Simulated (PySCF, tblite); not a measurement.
# C3H12GeSi: geometry, infrared bands and NMR shifts

What infrared bands and NMR shifts should C3H12GeSi (`CC[SiH2][CH2][GeH3]`) show?

Computed with tblite 0.8.0 and PySCF 2.14.0, with density-fitted response routines of our own, on a single molecule in the gas phase. Atoms are numbered from 0 throughout.

## (1) The starting structure

17 atoms, charge 0, multiplicity 1; geometry from: force field or distance geometry start.

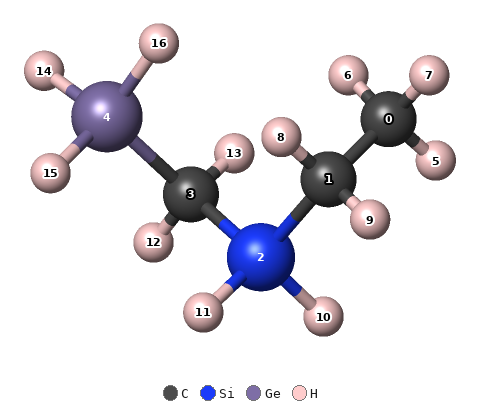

The starting geometry (carbon dark grey, silicon blue, germanium purple, hydrogen pink), atoms numbered.

## (2) Relaxing the molecule with GFN2-xTB

Job settings and geometry (Å):

```
{"job": {"kind": "relax", "xc": "GFN2-xTB", "basis": "xTB"}, "charge": 0, "multiplicity": 1}
C     -1.970600     0.563900     0.664800
C     -1.296000     0.595400    -0.702600
Si    -0.212500    -0.934300    -0.940600
C      1.082200    -1.070200     0.379500
Ge     2.250200     0.475600     0.359800
H     -2.609400    -0.346600     0.764900
H     -1.226000     0.596300     1.478100
H     -2.628300     1.462300     0.767900
H     -0.653500     1.495900    -0.774000
H     -2.062100     0.618500    -1.490700
H     -1.077400    -2.129600    -0.913300
H      0.431000    -0.849600    -2.255100
H      1.681000    -1.989100     0.215600
H      0.601400    -1.155200     1.379400
H      3.388200     0.292400     1.386100
H      2.853200     0.637500    -1.053600
H      1.441500     1.748900     0.724100
```

Run with:

```
$ OMP_NUM_THREADS=1 python probes_run.py task.json out
```

One launch serves the whole session: the jobs run in the order shown.

What it wrote:

```text
step      E/eV     max force
  0    -439.87321    1.363
  1    -439.95868    0.571
  2    -439.99437    0.413
  3    -440.01247    0.368
  4    -440.02347    0.273
  5    -440.02913    0.174
  6    -440.03300    0.197
  7    -440.03562    0.147
  8    -440.03786    0.111
  9    -440.03965    0.104
 10    -440.04092    0.083
 11    -440.04179    0.078
 12    -440.04257    0.074
 13    -440.04335    0.083
 14    -440.04395    0.067
 15    -440.04428    0.044
 16    -440.04451    0.037
 17    -440.04479    0.050
 18    -440.04521    0.062
 19    -440.04572    0.075
 20    -440.04617    0.056
 21    -440.04650    0.042
 22    -440.04679    0.053
 23    -440.04706    0.044
 24    -440.04733    0.040
 25    -440.04760    0.037
 26    -440.04791    0.066
 27    -440.04827    0.079
 28    -440.04861    0.059
 29    -440.04886    0.035
 30    -440.04904    0.028
 31    -440.04918    0.032
 32    -440.04933    0.031
 33    -440.04946    0.031
 34    -440.04958    0.032
 35    -440.04972    0.029
 36    -440.04986    0.031
 37    -440.04998    0.032
 38    -440.05008    0.028
 39    -440.05019    0.032
 40    -440.05031    0.032
 41    -440.05042    0.023
 42    -440.05050    0.021
 43    -440.05058    0.022
 44    -440.05067    0.032
 45    -440.05078    0.034
 46    -440.05089    0.019
 47    -440.05095    0.015
 48    -440.05100    0.021
 49    -440.05105    0.029
 50    -440.05111    0.026
 51    -440.05116    0.015
 52    -440.05120    0.015
 53    -440.05125    0.019
 54    -440.05133    0.030
 55    -440.05143    0.032
 56    -440.05154    0.026
 57    -440.05165    0.022
 58    -440.05175    0.027
 59    -440.05190    0.043
 60    -440.05210    0.049
 61    -440.05229    0.036
 62    -440.05243    0.025
 63    -440.05254    0.025
 64    -440.05269    0.037
 65    -440.05293    0.053
 66    -440.05319    0.047
 67    -440.05339    0.035
 68    -440.05351    0.030
 69    -440.05362    0.024
 70    -440.05374    0.029
 71    -440.05385    0.020
 72    -440.05392    0.017
 73    -440.05396    0.018
 74    -440.05401    0.021
 75    -440.05408    0.019
 76    -440.05414    0.019
 77    -440.05419    0.016
 78    -440.05423    0.018
 79    -440.05428    0.020
 80    -440.05434    0.022
 81    -440.05441    0.021
 82    -440.05447    0.016
 83    -440.05451    0.011
 84    -440.05453    0.012
 85    -440.05456    0.013
 86    -440.05460    0.019
 87    -440.05464    0.022
 88    -440.05468    0.015
 89    -440.05470    0.011
 90    -440.05472    0.009
```

Along the way: (not every step is listed)

| step | energy from step 0 (eV) | largest force (eV/Å) |
| --- | --- | --- |
| 0 | 0.0000 | 1.3629 |
| 1 | -0.0855 | 0.5713 |
| 2 | -0.1212 | 0.4131 |
| 3 | -0.1393 | 0.3685 |
| 4 | -0.1503 | 0.2732 |
| 5 | -0.1559 | 0.1738 |
| 6 | -0.1598 | 0.1967 |
| 7 | -0.1624 | 0.1465 |
| 8 | -0.1647 | 0.1106 |
| 15 | -0.1711 | 0.0437 |
| 22 | -0.1736 | 0.0528 |
| 29 | -0.1757 | 0.0347 |
| 36 | -0.1767 | 0.0315 |
| 43 | -0.1774 | 0.0216 |
| 50 | -0.1779 | 0.0260 |
| 57 | -0.1784 | 0.0223 |
| 64 | -0.1795 | 0.0373 |
| 71 | -0.1806 | 0.0199 |
| 78 | -0.1810 | 0.0176 |
| 85 | -0.1814 | 0.0134 |
| 86 | -0.1814 | 0.0186 |
| 87 | -0.1814 | 0.0218 |
| 88 | -0.1815 | 0.0154 |
| 89 | -0.1815 | 0.0112 |
| 90 | -0.1815 | 0.0093 |

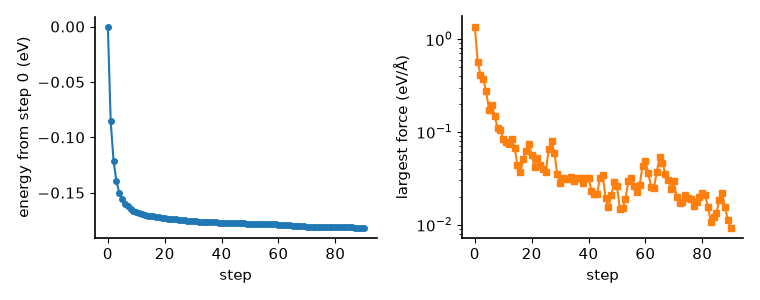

Energy and force, step by step.

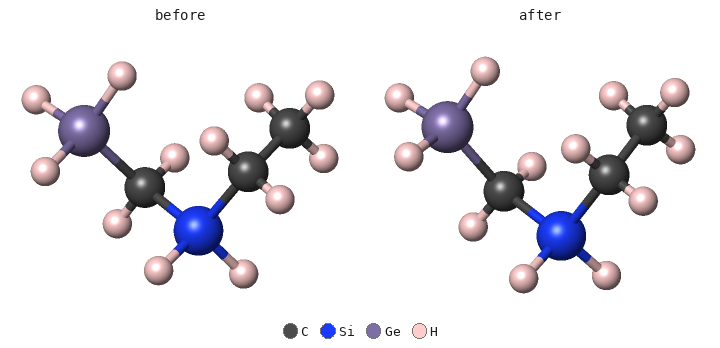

The geometry before (left) and after (right).

Distances of close pairs at the start and the end, largest changes first:

| bond | before (Å) | after (Å) | change (Å) |
| --- | --- | --- | --- |
| Ge4–H16 | 1.552 | 1.496 | -0.056 |
| Ge4–H15 | 1.545 | 1.496 | -0.049 |
| Si2–C3 | 1.854 | 1.902 | +0.048 |
| Ge4–H14 | 1.543 | 1.502 | -0.041 |
| C0–H7 | 1.118 | 1.089 | -0.029 |
| C0–H5 | 1.117 | 1.088 | -0.029 |
| C3–Ge4 | 1.938 | 1.963 | +0.025 |
| C3–H13 | 1.113 | 1.090 | -0.023 |

The end geometry stands in the next job.

## (3) Harmonic vibrations with GFN2-xTB

Job settings and geometry (Å):

```
{"job": {"kind": "ir", "xc": "GFN2-xTB", "basis": "xTB"}, "charge": 0, "multiplicity": 1}
C     -1.910907     0.658677     0.655741
C     -1.311089     0.548399    -0.741294
Si    -0.267738    -1.023190    -0.993963
C      1.102336    -1.121671     0.322295
Ge     2.196933     0.502719     0.450426
H     -2.531951    -0.206579     0.878528
H     -1.124618     0.717277     1.407483
H     -2.528601     1.551381     0.743749
H     -0.695534     1.430645    -0.933457
H     -2.116326     0.566786    -1.477135
H     -1.117239    -2.217449    -0.862234
H      0.330668    -0.991278    -2.335593
H      1.754614    -1.962969     0.090700
H      0.665823    -1.327107     1.299290
H      3.333284     0.322845     1.415851
H      2.799480     0.881928    -0.865158
H      1.413867     1.681616     0.934859
```

What it wrote:

```text
mode    cm-1     km/mol
  1      55.5      0.17
  2      72.6      0.09
  3     115.4      0.23
  4     130.5      0.23
  5     182.5      0.66
  6     234.0      0.15
  7     287.5      2.91
  8     442.8     46.61
  9     464.3      9.01
 10     475.8     45.33
 11     552.1     31.35
 12     610.0     24.77
 13     659.2     73.11
 14     687.7    111.75
 15     725.3     43.94
 16     739.3    173.81
 17     774.0    615.02
 18     779.6    162.45
 19     816.9    257.42
 20     866.3     91.41
 21     872.5    102.84
 22     978.4     15.64
 23    1005.3      2.30
 24    1020.7      7.90
 25    1077.0      9.05
 26    1107.9     76.80
 27    1241.0      4.74
 28    1291.3      2.86
 29    1416.2      0.68
 30    1437.7      0.25
 31    1479.6      1.78
 32    1507.4      1.01
 33    1512.7      2.14
 34    1956.3    206.26
 35    2038.9    468.02
 36    2063.1    440.52
 37    2193.6    424.79
 38    2208.5    308.37
 39    2954.5     49.90
 40    2967.2     43.90
 41    2976.1     14.32
 42    2981.4     30.64
 43    3006.6     70.46
 44    3013.7     43.27
 45    3027.9     33.77
```

The strongest bands and the atoms that carry them (share of the mass-weighted mode):

| cm⁻¹ | km/mol | atoms |
| --- | --- | --- |
| 739 | 173.8 | C3 25 %, H10 19 %, H11 14 % |
| 774 | 615.0 | H15 16 %, H16 15 %, Si2 14 %, H14 12 % |
| 817 | 257.4 | Si2 18 %, H15 18 %, C3 17 %, H16 16 % |
| 1956 | 206.3 | H14 58 %, H16 21 %, H15 21 % |
| 2039 | 468.0 | H14 41 %, H16 30 %, H15 27 % |
| 2063 | 440.5 | H15 51 %, H16 47 % |
| 2194 | 424.8 | H10 93 % |
| 2208 | 308.4 | H11 93 % |

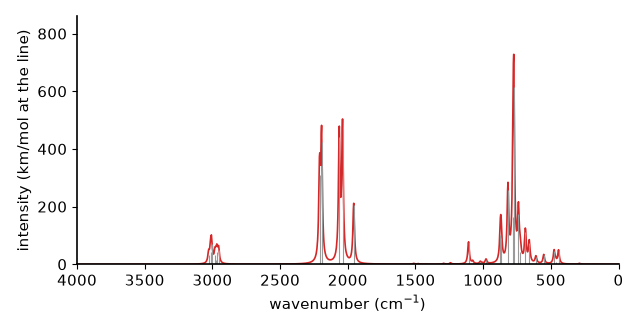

The infrared spectrum from these modes, unscaled. Lines are broadened to a width of 14 cm⁻¹ (Lorentzian).

## (4) Shielding tensors: PBE0/pcSseg-1

Settings changed since step 3:

```diff
@@ -1,2 +1,2 @@
-{"job": {"kind": "ir", "xc": "GFN2-xTB", "basis": "xTB"}, "charge": 0, "multiplicity": 1}
+{"job": {"kind": "nmr", "xc": "PBE0", "basis": "pcSseg-1"}, "charge": 0, "multiplicity": 1}
 C     -1.910907     0.658677     0.655741
```

With the program's defaults for keys left out, this is: GIAO PBE0/pcSseg-1 NMR shielding, non-relativistic, gas phase.

What it wrote:

```text
coarse grid: 59032 points
cycle   1  E = -2487.1709886106  dE = -5.984e-01  |g| = 9.229e-01  |ddm| = 3.574e+00
cycle   2  E = -2487.1358781025  dE =  3.511e-02  |g| = 9.492e-01  |ddm| = 9.937e-01
cycle   3  E = -2487.2493668640  dE = -1.135e-01  |g| = 9.178e-02  |ddm| = 6.391e-01
cycle   4  E = -2487.2510651170  dE = -1.698e-03  |g| = 3.373e-02  |ddm| = 1.072e-01
cycle   5  E = -2487.2513365909  dE = -2.715e-04  |g| = 5.103e-03  |ddm| = 3.311e-02
cycle   6  E = -2487.2513421166  dE = -5.526e-06  |g| = 1.273e-03  |ddm| = 5.667e-03
final grid: 123056 points
cycle   7  E = -2487.2513668618  dE =  4.691e-08  |g| = 1.465e-03  |ddm| = 3.277e-03
cycle   8  E = -2487.2513665560  dE =  3.058e-07  |g| = 1.819e-03  |ddm| = 2.961e-03
cycle   9  E = -2487.2513674233  dE = -8.673e-07  |g| = 1.167e-04  |ddm| = 1.626e-03
cycle  10  E = -2487.2513674272  dE = -3.830e-09  |g| = 1.629e-05  |ddm| = 1.497e-04
cycle  11  E = -2487.2513674272  dE = -5.275e-11  |g| = 3.813e-06  |ddm| = 1.639e-05
converged SCF energy = -2487.2513674272

GIAO shielding tensors (ppm)
atom      isotropic    diamagn.    paramagn.     s11        s22        s33       span
  0 C      176.571     248.033     -71.462    169.137    173.281    187.295     18.158
  1 C      181.370     253.068     -71.698    173.909    183.416    186.784     12.874
  2 Si     386.229     880.653    -494.424    350.144    385.403    423.141     72.997
  3 C      201.655     256.150     -54.495    195.461    202.605    206.899     11.438
  4 Ge    1573.045    2756.096   -1183.051   1500.283   1524.459   1694.394    194.111
  5 H       30.873      30.254       0.619     26.494     28.577     37.549     11.056
  6 H       30.691      32.405      -1.714     25.204     31.780     35.090      9.887
  7 H       30.293      29.010       1.283     25.218     27.305     38.357     13.138
  8 H       30.892      33.016      -2.124     27.228     29.368     36.080      8.852
  9 H       30.990      30.502       0.489     25.576     28.764     38.631     13.055
 10 H       27.357      29.756      -2.398     23.430     25.287     33.354      9.924
 11 H       27.456      29.915      -2.459     23.814     25.524     33.030      9.216
 12 H       31.786      30.243       1.543     25.330     28.844     41.186     15.856
 13 H       31.631      32.630      -0.999     26.914     28.477     39.503     12.589
 14 H       28.005      28.828      -0.822     21.096     22.314     40.606     19.510
 15 H       28.258      29.695      -1.437     21.513     23.339     39.920     18.407
 16 H       28.192      30.424      -2.232     20.785     24.926     38.864     18.079
```

Run time: 59 s. Hardware: 1 thread of Arm Neoverse N1, shared host; peak memory 0.77 GiB.

Shifts follow as δ = σ(reference) − σ, with reference shieldings (ppm) from runs at the same level and on the same kind of geometry: ¹H TMS 31.72, ¹³C TMS 186.9, ²⁹Si TMS 349.2, ⁷³Ge GeMe4 1331. The references are single molecules in the gas phase. Atoms listed in one row are averaged.

| atoms | environment | σ (ppm) | δ (ppm) |
| --- | --- | --- | --- |
| C0 | methyl carbon | 176.6 | 10.4 |
| C1 | sp3 CH2 bonded to Si | 181.4 | 5.6 |
| C3 | sp3 CH2 bonded to Ge and Si | 201.7 | -14.7 |
| H10, H11 | hydrogen on a silicon bonded to 2 C | 27.41 | 4.31 |
| H14, H15, H16 | hydrogen on a germanium bonded to C | 28.15 | 3.57 |
| H5, H6, H7 | hydrogen on a methyl carbon | 30.62 | 1.10 |
| H8, H9 | hydrogen on an sp3 CH2 bonded to Si | 30.94 | 0.78 |
| H12, H13 | hydrogen on an sp3 CH2 bonded to Ge and Si | 31.71 | 0.01 |
| Si2 | silicon bonded to 2 C, 2 H | 386.2 | -37.1 |
| Ge4 | germanium bonded to C, 3 H | 1573 | -242 |

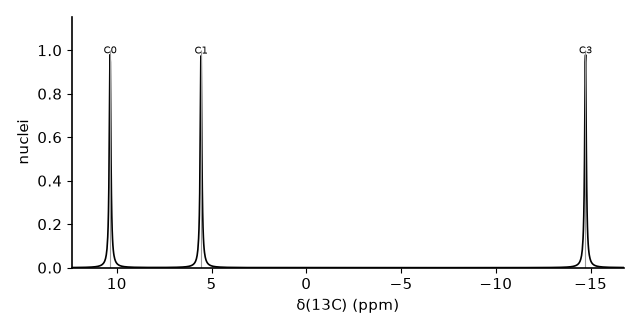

¹³C lines at the computed shifts, without couplings. Lines are broadened to a width of 0.10 ppm (Lorentzian).

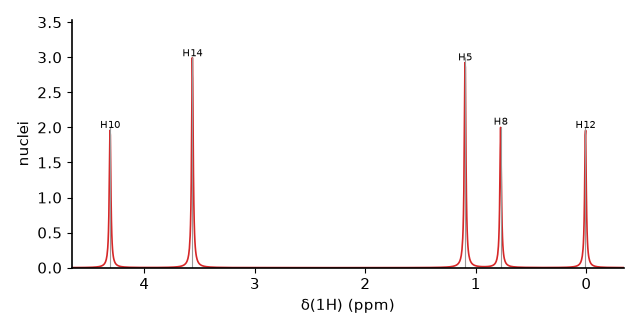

¹H lines at the computed shifts, without couplings. Lines are broadened to a width of 0.02 ppm (Lorentzian).

The run also stored atomic charges by several schemes (e):

| atoms | Mulliken | IAO | Hirshfeld | ESP fit |
| --- | --- | --- | --- | --- |
| C0 | -0.29 | -0.41 | -0.12 | -0.19 |
| C1 | -0.58 | -0.53 | -0.16 | -0.06 |
| Si2 | 0.67 | 0.76 | 0.33 | 0.37 |
| C3 | -0.80 | -0.79 | -0.24 | -0.39 |
| Ge4 | 0.20 | 0.48 | 0.30 | 0.33 |

Mulliken charges:

C0 -0.29; C1 -0.58; Si2 0.67; C3 -0.80; Ge4 0.20; H5 0.12; H6 0.12; H7 0.12; H8 0.15; H9 0.14; H10 -0.08; H11 -0.07; H12 0.17; H13 0.17; H14 -0.01; H15 -0.01; H16 -0.02

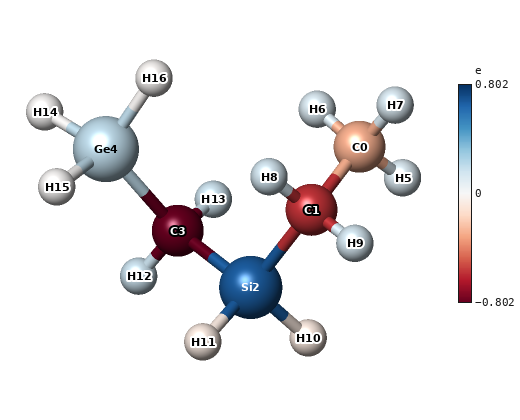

Mulliken charges, as colours on the atoms.

Mayer bond orders: C0–C1 1.05, C1–Si2 0.92, Si2–C3 0.89, C3–Ge4 0.96.

The fields below are evaluated on a grid from the run's orbitals.

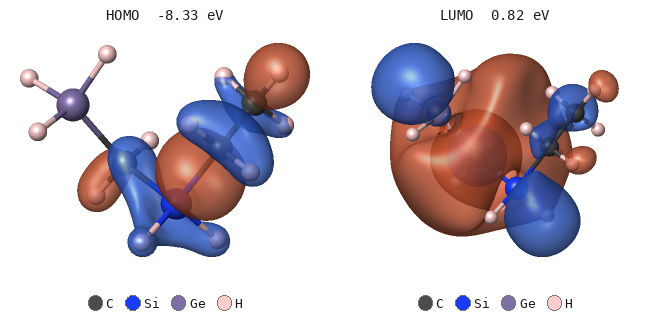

Frontier orbitals at PBE0/pcSseg-1; each surface holds 70 % of the orbital's density, blue and red mark the sign.

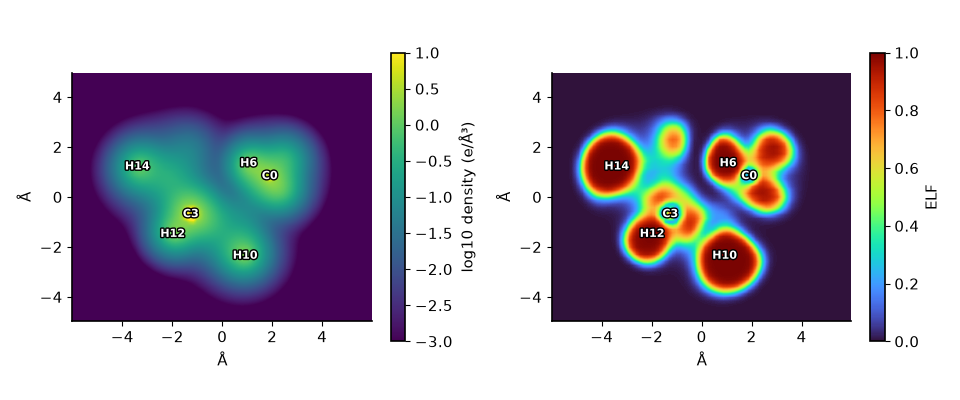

Density (left) and ELF (right) in a plane through or near 6 of the atoms.

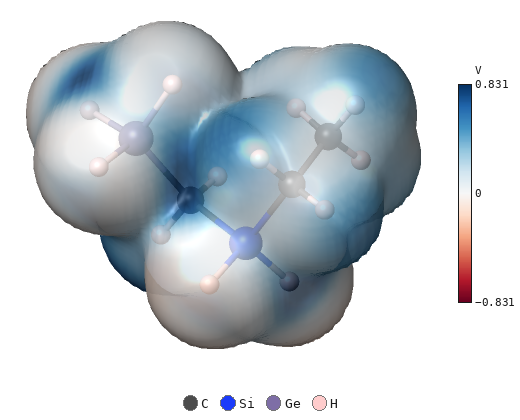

The potential that a unit positive charge feels on the 0.002 e/bohr³ surface, from -0.12 to 0.83 V.

## (5) Results

| quantity | value |
| --- | --- |
| strongest single infrared mode (GFN2-xTB) | 774 cm⁻¹, 615 km/mol |
| zero-point energy (GFN2-xTB) | 81.5 kcal/mol |
| ¹³C shifts against TMS (PBE0/pcSseg-1) | 10.4, 5.6, -14.7 ppm |
| ¹H shifts against TMS (PBE0/pcSseg-1, means over atoms taken as alike) | 4.31, 3.57, 1.10, 0.78, 0.01 ppm |
| ²⁹Si shifts against TMS (PBE0/pcSseg-1) | -37.1 ppm |
| ⁷³Ge shifts against GeMe4 (PBE0/pcSseg-1) | -242 ppm |
| surface potential, least and greatest | -0.12 V and 0.83 V |

Relaxing lowered the energy by 0.182 eV in 90 steps; the close pair that moved most is Ge4–H16, from 1.552 to 1.496 Å. No mode is imaginary among the 45: a minimum at this level. The strongest single mode, at 774 cm⁻¹, has its largest shares on H15, H16, Si2 and H14 (the list is cut at 4 atoms). Unscaled tight-binding wavenumbers are off by several per cent, some by more. Its intensities can rank the bands wrongly. At PBE0/pcSseg-1: The largest span, 194 ppm, is at Ge4, where the paramagnetic term is -1183 ppm. Spin-orbit coupling is left out, which matters for shieldings and couplings at and beside the heavy atoms.
